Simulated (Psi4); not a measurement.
**Property calculation, with input and output: GaH₃O (charge +1)**

The run: property calculation of GaH₃O (GaH2(OH)), charge +1. Method and program: LRC-wPBEh/aug-cc-pVTZ-DK, RKS, sfX2C (Psi4 1.11).

The geometry comes from this level: GFN2-xTB.

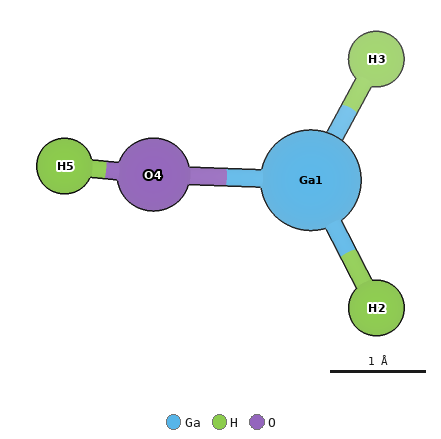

**Figure 1.** The input geometry (ball-and-stick view, seen at a tilt; atoms are numbered from 1 in the order of the input). Sticks mark near contacts. Bond lengths as drawn: Ga–H 1.54 Å, Ga–O 1.68 Å and H–O 0.95 Å.

**The input (run.py)**
```python
import psi4

psi4.set_memory('1600 MB')
psi4.set_num_threads(1)
psi4.core.set_output_file('output.dat', False)

with open('gah3o.xyz') as f:
    atoms = ''.join(f.readlines()[2:])
m = psi4.geometry('1 1\n' + atoms + 'symmetry c1')

psi4.set_options(dict(basis='aug-cc-pVTZ-DK', scf_type='df', relativistic='x2c'))

energy_value, wavefunction = psi4.energy('lrc-wpbeh', molecule=m, return_wfn=True)
psi4.oeprop(wavefunction, 'LOWDIN_CHARGES', 'DIPOLE')
print(f'lrc-wpbeh energy: {energy_value:.10f} Eh')
for k, v in sorted(psi4.core.scalar_variables().items()):
    print(f'{k:45s} {v:18.10f}')
```

**File gah3o.xyz**
```
5
GaH3O
Ga     0.293780     0.490920    -0.110630
H      1.826770     0.378040    -0.207030
H     -0.531820     1.781830    -0.280820
O     -0.535280    -0.937360     0.210110
H     -1.053450    -1.713430     0.388370
```

Launch command:
```bash
python run.py
```

**What the program printed**
```
qcelemental.exceptions.ValidationError: Inconsistent or unspecified chg/mult: sys chg: None, frag chg: [1.0], sys mult: None, frag mult: [1]
```

**What the run reported**

| quantity | value |
| --- | --- |
| outcome | refused by the program |
| hardware | 1 thread of Intel Xeon (Granite Rapids), 64 GiB of memory available, shared host |

**Diagnosis**

Some settings of this run were drawn to be unusual or wrong (charge set to 1 (from 0)). The program refused the input: “qcelemental.exceptions.ValidationError: Inconsistent or unspecified chg/mult: sys chg: None, frag chg: [1.0], sys mult: None, frag mult: [1]”

The Psi4 run behind this (5 atoms in its input) lasted 0.72 s of wall time on one thread of Intel Xeon 6975P-C (Granite Rapids). The machine was shared with other jobs, which can slow a run.
